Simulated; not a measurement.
# Single-point calculation, with input and output: KClO₄

KClO₄ (Pnma, 24 atoms in the cell), computed with DFT PBEsol, scalar-relativistic, plane waves, PAW, no spin polarisation.

The structure derives from an entry of the Crystallography Open Database. Figures and captions count atoms from 1; the log counts them from 0 in places.

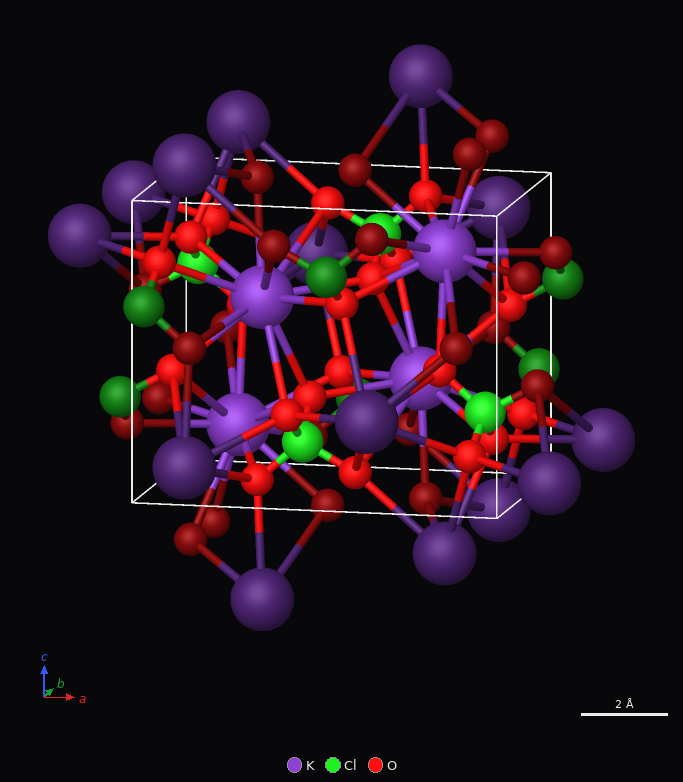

The structure as given in the input (ball-and-stick view of the cell of the calculation, seen slightly off an axis; neighbours outside the cell are drawn fainter). An atom can appear more than once, as a periodic image.

### Input
```yaml
crystal:
  lattice:
    - [8.7684, 0.0, 0.0]
    - [0.0, 5.6237, 0.0]
    - [0.0, 0.0, 7.2039]
  atoms:
    - { symbol: K, position: [0.31965, 0.25, 0.66139] }
    - { symbol: K, position: [0.18035, 0.75, 0.16139] }
    - { symbol: K, position: [0.81965, 0.25, 0.83861] }
    - { symbol: K, position: [0.68035, 0.75, 0.33861] }
    - { symbol: Cl, position: [0.43049, 0.25, 0.18838] }
    - { symbol: Cl, position: [0.06951, 0.75, 0.68838] }
    - { symbol: Cl, position: [0.93049, 0.25, 0.31162] }
    - { symbol: Cl, position: [0.56951, 0.75, 0.81162] }
    - { symbol: O, position: [0.306, 0.25, 0.0571] }
    - { symbol: O, position: [0.194, 0.75, 0.5571] }
    - { symbol: O, position: [0.806, 0.25, 0.4429] }
    - { symbol: O, position: [0.694, 0.75, 0.9429] }
    - { symbol: O, position: [0.5746, 0.25, 0.0939] }
    - { symbol: O, position: [0.9254, 0.75, 0.5939] }
    - { symbol: O, position: [0.0746, 0.25, 0.4061] }
    - { symbol: O, position: [0.4254, 0.75, 0.9061] }
    - { symbol: O, position: [0.41911, 0.0406, 0.3056] }
    - { symbol: O, position: [0.08089, 0.9594, 0.8056] }
    - { symbol: O, position: [0.91911, 0.4594, 0.1944] }
    - { symbol: O, position: [0.58089, 0.5406, 0.6944] }
    - { symbol: O, position: [0.58089, 0.9594, 0.6944] }
    - { symbol: O, position: [0.91911, 0.0406, 0.1944] }
    - { symbol: O, position: [0.08089, 0.5406, 0.8056] }
    - { symbol: O, position: [0.41911, 0.4594, 0.3056] }
basis:
  ecutwfc: 420
kpoints:
  mp_grid: { grid: [2, 4, 4] }
hamiltonian:
  xc: pbesol
scf:
  occupations: { method: gaussian, width: 0.1 }
output:
  forces: true
  stress: true
  eigenvalues: true
```

Command:
```bash
dft run input.yaml --threads 8 --pin off --max-ram 22528MiB --backend cpu --events-out ev --progress --plain --runs-dir out
```

### Log
```
Engine: dft, x86_64-unknown-linux-gnu
Pseudopotentials: kind: paw
Pseudopotential: K, paw, valence charge 9, recommended cutoff 420 eV (normal), K.paw
Pseudopotential: Cl, paw, valence charge 7, recommended cutoff 420 eV (normal), Cl.paw
Pseudopotential: O, paw, valence charge 6, recommended cutoff 420 eV (normal), O.paw
Functional definition: PBEsol
  exchange = pbesol_x
  correlation = pbesol_c
Crystal: 24 atoms, lattice volume = 355.230 Å³
Basis set: ecut = 420 eV, 6951 PW (Γ), exchange–correlation on 120×80×100 points (8 copies of the dense FFT grid, shifted against one another)
Bands: 104, of which v1, the nominal top of the filled ones, is band 80 counted from 1 (79 counted from 0)
Symmetry: 8 space group operations
Space group: Pnma (ITA 62), of the structure as read, at distance tolerance 7.1e-5 Å
k-points: 18 of 32
Non-local potential: K, projectors of the file, l = 0: 3, l = 1: 2, l = 2: 2
Non-local potential: Cl, projectors of the file, l = 0: 2, l = 1: 2, l = 2: 2
Non-local potential: O, projectors of the file, l = 0: 2, l = 1: 2, l = 2: 1
PAW form: soft (Blöchl's): semilocal exchange-correlation on the pseudo side does not see the compensation charge
PAW frozen core: K, regenerated for the run's functional, and the local potential with it (the file was generated under x = pbe(κ = 0.804, μ = 0.2195149727645171), c = pbe(β = 0.06672455060314922))
PAW frozen core: Cl, regenerated for the run's functional, and the local potential with it (the file was generated under x = pbe(κ = 0.804, μ = 0.2195149727645171), c = pbe(β = 0.06672455060314922))
PAW frozen core: O, regenerated for the run's functional, and the local potential with it (the file was generated under x = pbe(κ = 0.804, μ = 0.2195149727645171), c = pbe(β = 0.06672455060314922))
PAW one-centre angular grid: K, 110 points (default); XC on 64 Gauss nodes
PAW one-centre angular grid: Cl, 110 points (default); XC on 64 Gauss nodes
PAW one-centre angular grid: O, 110 points (default); XC on 64 Gauss nodes
Initial density: superposition of atomic densities (neutral atoms: chi_scale 0, normalization atom), corrected by the library's trained network
Initial wavefunctions: pseudopotential atomic-orbital guess
Functional: x = pbesol(κ = 0.804, μ = 0.12345679012345678), c = pbesol(β = 0.046)
SCF iter   1: F=—  HF=-19257.826092 eV  |F-HF|=—  |Δ(HF+E_count)|=         —  Δρ=1.06e-2  dr2=2.84e-1  ethr=1.77e-3  ⟨swp⟩=8.7  Hψ=9587  notcnv=0  defer=5
preconditioner: auto → Resta (q_TF=auto, 2.389 Å⁻¹)  ε∞=3.2  [insulator: Δε(μ)=5.923 eV  Ē_g=15.899 eV  σ=0.100 eV  W_gap=1.00  n_scr=78 (ndim 8)  ℏωp=23.6 eV  f_vac=0.103  D(μ)=0.00/eV (n_scr^D=0)  ε∞_Penn≈3.2]
SCF iter   2: F=—  HF=-19257.760155 eV  |F-HF|=—  |Δ(HF+E_count)|=   6.59e-2  Δρ=1.99e-3  dr2=9.59e-3  ethr=1.78e-4  ⟨swp⟩=2.0  Hψ=3099  notcnv=0  defer=335
SCF iter   3: F=—  HF=-19257.763208 eV  |F-HF|=—  |Δ(HF+E_count)|=   3.05e-3  Δρ=8.83e-4  dr2=2.04e-3  ethr=6.00e-6  ⟨swp⟩=2.0  Hψ=2610  notcnv=0  defer=149
automatic band count: iteration 3 solves 93 bands in place of 104: the levels show a gap, and the empty bands left out lie too high to hold charge; the band table lists the bands solved (type scf.n_extra_bands for more)
SCF iter   4: F=—  HF=-19257.764783 eV  |F-HF|=—  |Δ(HF+E_count)|=   1.58e-3  Δρ=3.54e-4  dr2=3.01e-4  ethr=1.28e-6  ⟨swp⟩=2.0  Hψ=2602  notcnv=0  defer=149
SCF iter   5: F=—  HF=-19257.764893 eV  |F-HF|=—  |Δ(HF+E_count)|=   1.09e-4  Δρ=1.18e-4  dr2=4.70e-5  ethr=1.88e-7  ⟨swp⟩=2.0  Hψ=2870  notcnv=0  defer=149
SCF iter   6: F=—  HF=-19257.764027 eV  |F-HF|=—  |Δ(HF+E_count)|=   8.66e-4  Δρ=3.15e-5  dr2=3.62e-6  ethr=2.94e-8  ⟨swp⟩=2.0  Hψ=2788  notcnv=0  defer=149
SCF iter   7: F=—  HF=-19257.764034 eV  |F-HF|=—  |Δ(HF+E_count)|=   6.86e-6  Δρ=7.23e-6  dr2=2.08e-7  ethr=2.26e-9  ⟨swp⟩=2.0  Hψ=2584  notcnv=0  defer=149
SCF iter   8: F=-19257.764034 eV  HF=-19257.764034 eV  |F-HF|=2.23e-8  |Δ(HF+E_count)|=   3.55e-7  Δρ=4.87e-6  dr2=6.96e-8  ethr=6.25e-11  ⟨swp⟩=10.6  Hψ=7723  notcnv=0
SCF 1 converged in 8 iterations: F = -19257.764034 eV  dr2 = 6.96e-8
  greatest PAW one-centre occupation: 0.986 electrons in one spin orbital (limit 2), on the K atom at site 3 (counted from 0), in its partial waves of l = 0
```

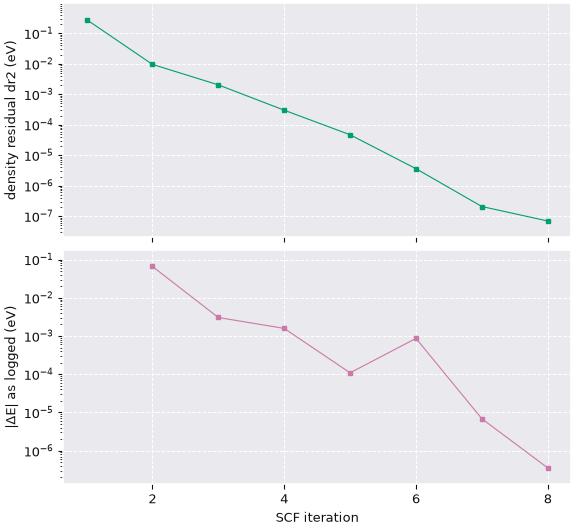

Convergence of the self-consistent field: density residual dr2 and size of the energy change against the SCF iteration. The residual falls at every step.

```
SCF converged after 8 iterations
Free energy (F): -19257.764034 eV
Harris-Foulkes:  -19257.764034 eV  (|F-HF|=2.23e-8)
Internal energy: -19257.764034 eV  (E = F + TS)
E sigma→0 (E₀):  -19257.764034 eV
Fermi energy:    5.378230 eV
--- Per-component energies (eV) ---
  E_band       = -1113.958898
  E_kinetic    = 4521.047989
  E_local      = -10991.128545  (includes V_loc(G=0)·N_el)
  E_nonlocal   = 951.754569
  E_hartree    = 3867.892696
  E_xc         = -2123.300312
  E_vxc        = -2636.155127  (∫ρ·V_xc dr)
  E_paw        = -8062.680165  (= ΣΔE_a)
  E_vpaw       = -695.302080  (= ΣTr[D̂ρ^β])
  E_aug_tail   = 0.039255  (compensation charges beyond the density's cutoff)
  E_ewald      = -7422.699397
  E_core_change = 1.309876  (= ΣΔE_core)
  E_smearing   = -0.000000  (= −TS)
  E_closure    = -0.000000  (closes the sum)
  Σ components = -19257.764034   (vs F -19257.764034, Δ=0.00e0)
--- Forces (eV/Å), atoms counted from 1 ---
  atom   1  K     -0.00696733     0.00000000    -0.01129996
  atom   2  K      0.00696733     0.00000000    -0.01129996
  atom   3  K     -0.00696733     0.00000000     0.01129996
  atom   4  K      0.00696733     0.00000000     0.01129996
  atom   5  Cl    -0.07561210     0.00000000     0.12403342
  atom   6  Cl     0.07561210     0.00000000     0.12403342
  atom   7  Cl    -0.07561210     0.00000000    -0.12403342
  atom   8  Cl     0.07561210     0.00000000    -0.12403342
  atom   9  O     -0.37867462     0.00000000    -0.35352007
  atom  10  O      0.37867462     0.00000000    -0.35352007
  atom  11  O     -0.37867462     0.00000000     0.35352007
  atom  12  O      0.37867462     0.00000000     0.35352007
  atom  13  O      0.54202051     0.00000000    -0.32571819
  atom  14  O     -0.54202051     0.00000000    -0.32571819
  atom  15  O      0.54202051     0.00000000     0.32571819
  atom  16  O     -0.54202051     0.00000000     0.32571819
  atom  17  O     -0.04206867    -0.41685759     0.26971399
  atom  18  O      0.04206867     0.41685759     0.26971399
  atom  19  O     -0.04206867     0.41685759    -0.26971399
  atom  20  O      0.04206867    -0.41685759    -0.26971399
  atom  21  O      0.04206867     0.41685759    -0.26971399
  atom  22  O     -0.04206867    -0.41685759    -0.26971399
  atom  23  O      0.04206867    -0.41685759     0.26971399
  atom  24  O     -0.04206867     0.41685759     0.26971399
  max |Σ_I F_I| component: 5.55e-17 eV/Å
--- Stress (GPa, compression-positive) ---
        2.412398       0.000000       0.000000
        0.000000       2.186139       0.000000
        0.000000       0.000000       2.276676
  P = ⅓ Tr σ = 2.2917 GPa (22.917 kbar)
--- Band table (eV; the first three rows and the last of 18) ---
  k-point 0: bands = ["-24.3172", "-24.2849", "-24.2830", "-24.2794", "-23.7117", "-23.6975", "-23.6880", "-23.6742", "-17.4364", "-17.4106", "-17.3739", "-17.3611", "-17.2956", "-17.2535", "-17.2484", "-17.2390", "-17.2116", "-17.1985", "-17.1758", "-17.1724", "-8.2155", "-8.0313", "-7.9713", "-7.9199", "-7.9121", "-7.9085", "-7.8959", "-7.8785", "-7.8650", "-7.8617", "-7.8512", "-7.8507", "-7.2922", "-6.8316", "-6.7604", "-6.5879", "-4.7134", "-4.6615", "-4.5527", "-4.5455", "-4.5426", "-4.5052", "-4.3913", "-4.3771", "-4.3227", "-4.2730", "-4.2606", "-4.2359", "-0.8865", "-0.8862", "-0.7945", "-0.7072", "-0.6328", "-0.6108", "-0.5984", "-0.5460", "-0.5450", "-0.5345", "-0.4208", "-0.4196", "-0.3751", "-0.2162", "0.0188", "0.0337", "0.2057", "0.2062", "0.2578", "0.3111", "1.8191", "2.0435", "2.0839", "2.1238", "2.1343", "2.1510", "2.2129", "2.2191", "2.2728", "2.2842", "2.2950", "2.3370", "8.3906", "9.5471", "9.8019", "9.8068", "9.8094", "10.0647", "10.1509", "10.2542", "10.2798", "10.2958", "10.4222", "10.4551", "10.4582"]
  k-point 1: bands = ["-24.3111", "-24.2870", "-24.2833", "-24.2791", "-23.7136", "-23.7032", "-23.6847", "-23.6753", "-17.4344", "-17.4176", "-17.3680", "-17.3608", "-17.2866", "-17.2514", "-17.2479", "-17.2460", "-17.2071", "-17.1961", "-17.1797", "-17.1755", "-8.2081", "-8.0668", "-8.0066", "-7.9713", "-7.9163", "-7.9071", "-7.9016", "-7.8982", "-7.8811", "-7.8755", "-7.8575", "-7.8562", "-7.1169", "-6.7762", "-6.7678", "-6.6099", "-4.6865", "-4.6056", "-4.5772", "-4.5525", "-4.5186", "-4.4729", "-4.4716", "-4.3551", "-4.3216", "-4.3017", "-4.2693", "-4.2636", "-0.8681", "-0.8547", "-0.7795", "-0.6806", "-0.6787", "-0.6456", "-0.5916", "-0.5512", "-0.5427", "-0.5205", "-0.3985", "-0.3731", "-0.2834", "-0.2620", "0.0056", "0.0458", "0.1066", "0.1790", "0.2091", "0.2898", "1.8342", "2.0546", "2.1014", "2.1158", "2.1258", "2.1547", "2.2184", "2.2198", "2.2384", "2.2489", "2.3223", "2.3646", "8.6791", "9.5436", "9.6844", "9.7768", "9.9530", "10.1287", "10.1464", "10.1740", "10.3067", "10.3676", "10.4406", "10.4432", "10.4600"]
  k-point 2: bands = ["-24.2978", "-24.2978", "-24.2804", "-24.2804", "-23.7118", "-23.7118", "-23.6793", "-23.6793", "-17.4280", "-17.4280", "-17.3619", "-17.3619", "-17.2651", "-17.2651", "-17.2484", "-17.2484", "-17.1973", "-17.1973", "-17.1819", "-17.1819", "-8.1532", "-8.1532", "-8.0477", "-8.0477", "-7.9048", "-7.9048", "-7.9031", "-7.9031", "-7.8743", "-7.8743", "-7.8668", "-7.8668", "-6.8675", "-6.8675", "-6.6832", "-6.6832", "-4.6317", "-4.6317", "-4.5420", "-4.5420", "-4.4722", "-4.4722", "-4.4298", "-4.4298", "-4.3714", "-4.3714", "-4.2581", "-4.2581", "-0.7909", "-0.7909", "-0.7673", "-0.7673", "-0.7356", "-0.7356", "-0.5008", "-0.5008", "-0.4961", "-0.4961", "-0.3457", "-0.3457", "-0.2719", "-0.2719", "-0.0671", "-0.0671", "0.1123", "0.1123", "0.2400", "0.2400", "1.9275", "1.9275", "2.1244", "2.1244", "2.1445", "2.1445", "2.1971", "2.1971", "2.2808", "2.2808", "2.3370", "2.3370", "9.3423", "9.3423", "9.5865", "9.5865", "10.0852", "10.0852", "10.2495", "10.2495", "10.3006", "10.3006", "10.3759", "10.3759", "10.4729"]
  k-point 17: bands = ["-24.2827", "-24.2827", "-24.2827", "-24.2827", "-23.7017", "-23.7017", "-23.7017", "-23.7017", "-17.3965", "-17.3965", "-17.3965", "-17.3965", "-17.2620", "-17.2620", "-17.2620", "-17.2620", "-17.1930", "-17.1930", "-17.1930", "-17.1930", "-8.0731", "-8.0731", "-8.0731", "-8.0731", "-7.8943", "-7.8943", "-7.8943", "-7.8943", "-7.8727", "-7.8727", "-7.8727", "-7.8727", "-6.7183", "-6.7183", "-6.7183", "-6.7183", "-4.6245", "-4.6245", "-4.6245", "-4.6245", "-4.4259", "-4.4259", "-4.4259", "-4.4259", "-4.3203", "-4.3203", "-4.3203", "-4.3203", "-0.8532", "-0.8532", "-0.8532", "-0.8532", "-0.5943", "-0.5943", "-0.5943", "-0.5943", "-0.4288", "-0.4288", "-0.4288", "-0.4288", "-0.1765", "-0.1765", "-0.1765", "-0.1765", "0.1259", "0.1259", "0.1259", "0.1259", "1.9531", "1.9531", "1.9531", "1.9531", "2.1131", "2.1131", "2.1131", "2.1131", "2.2700", "2.2700", "2.2700", "2.2700", "9.7409", "9.7409", "9.7409", "9.7409", "10.4038", "10.4038", "10.4038", "10.4038", "10.6012", "10.6012", "10.6012", "10.6012", "10.6475"]
```

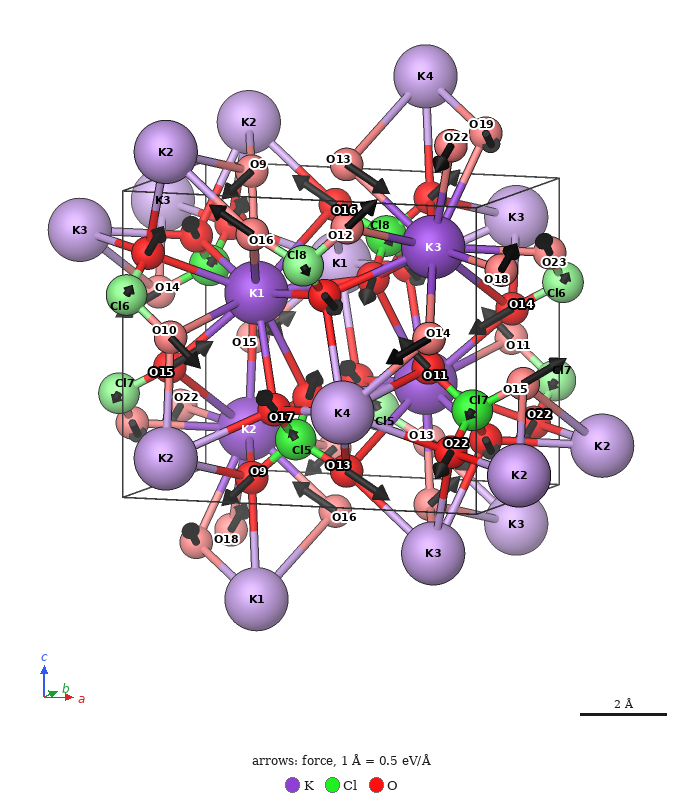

Forces on the atoms as black arrows (ball-and-stick view of the cell of the calculation, seen slightly off an axis; neighbours outside the cell are drawn fainter; atoms are numbered from 1 in the order of the input); the smallest are left out. The largest act on O13, O14, O15, O16 (0.63 eV/Å); O9, O10, O11, O12 (0.52 eV/Å); O17, O18, O19, O20, O21, O22 and 2 more (0.50 eV/Å). The geometry is not a stationary point of this energy.

### Summary

| quantity | value |
| --- | --- |
| outcome | converged |
| space group (tolerance 0.01 Å) | Pnma (62) |
| electrons treated | 160 |
| free energy | −19257.7640 eV |
| Fermi energy | 5.378 eV |
| gap on the k-point mesh | 6.03 eV |
| pressure | 2.29 GPa |
| largest force (length of the vector) | 0.632 eV/Å |
| hardware | 8 threads of AMD EPYC (Zen 3), 189 GiB of memory available, shared host |
| wall time | 23 s (CPU time 97 s) |
| peak memory | 1.9 GiB |
